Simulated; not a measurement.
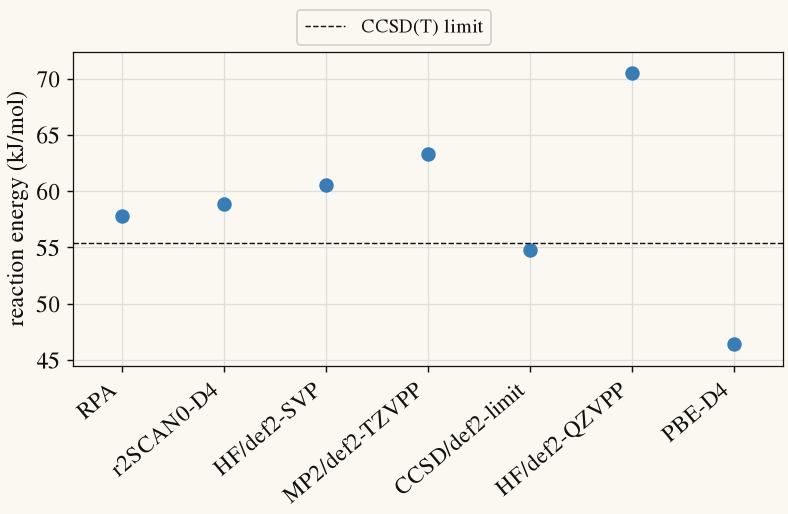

Electronic reaction energy of CH₅NSSi (N[SiH]1CS1) + ZrHOICl₂ ([OH][Zr]([Cl])([Cl])[I]) → CH₃ISSi (I[SiH]1CS1) + ZrNH₃OCl₂ ([NH2][Zr]([OH])([Cl])[Cl]) (SMILES in brackets) at several levels (functionals in def2-TZVPP unless a basis is named), isolated molecules at PBE0-D4 triple-zeta geometries, minima by their frequencies, no zero-point or thermal terms. The line is frozen-core CCSD(T) at the basis limit (MP2 extrapolated from triple and quadruple zeta, plus CCSD(T) less MP2 in a smaller set). RPA holds a correlation term that converges slowly with the basis, so part of the distance to the limit is basis error. The distance of HF/def2-SVP and MP2/def2-TZVPP to the limit includes basis error. Core potentials past Kr. The limit lies 4.4 kJ/mol from CCSD(T)/def2-TZVPP, so the line itself is uncertain by a part of that.

Which level comes closest to the line (CCSD(T) limit), and which misses most?

Answer. Closest CCSD/def2-limit (54.7 kJ/mol), against 55.4 kJ/mol; farthest HF/def2-QZVPP (70.5 kJ/mol).

What range do the values span, the line included?

Answer. From 46.4 kJ/mol (PBE-D4) to 70.5 kJ/mol (HF/def2-QZVPP).

Known limits of this run: outer-core shells are correlated without core-valence functions, which makes the correlated values less sure; spin-orbit coupling is left out, and with I it can shift these values.
